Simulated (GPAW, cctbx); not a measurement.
# How the cutoff changes the density of TiC

TiC, cubic, space group Fm3̄m (No. 225); a = 4.336 Å. Three structure factors of the conventional cell, by PBE in GPAW, with cutoffs from 300 eV to 750 eV on a 9 × 9 × 9 mesh. The cell and the atoms were relaxed with PBE first.

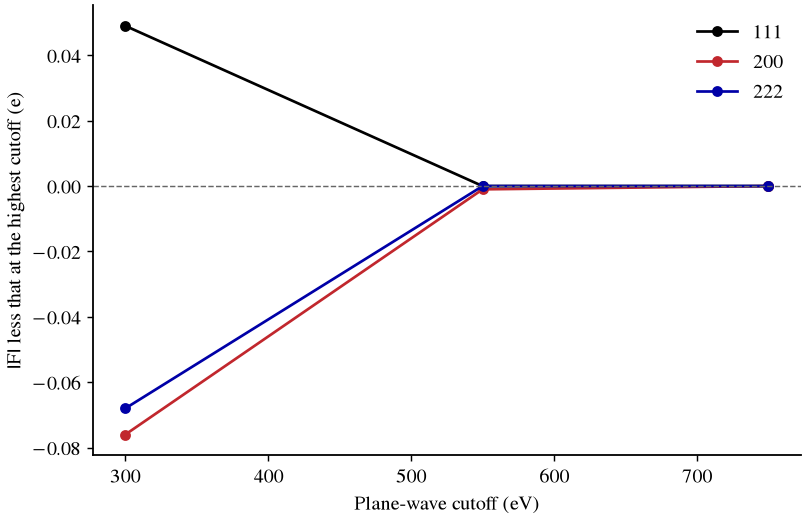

At 300 eV the worst of the three is off by 0.076 e from the last run. From 550 eV on, all three stay within 0.005 e of it. Bonding changes these structure factors by 1.37, 0.39 and 0.37 e.

Values given without a source come from calculations.

Measured cost of the runs behind these results (TiC), on shared hosts:

| program | run | level | atoms | k-mesh | cutoff | hardware | runs | wall time |
| --- | --- | --- | --- | --- | --- | --- | --- | --- |
| GPAW | SCF and density | PBE | 2 | 9×9×9 | 550 eV | 4 MPI ranks of Arm Neoverse V2 | 1 | 6.2 s |
| cctbx | structure factors | – | – | – | – | 1 thread of Arm Neoverse V2 | 3 | 0.27 to 0.29 s each |
| GPAW | SCF and density | PBE | 2 | 9×9×9 | 300 eV | 4 MPI ranks of Arm Neoverse V2 | 1 | 4.4 s |
| GPAW | SCF and density | PBE | 2 | 9×9×9 | 750 eV | 4 MPI ranks of Arm Neoverse V2 | 1 | 6.3 s |

Each time is that of one step. Some steps read the files of earlier runs, which need not all be listed here.
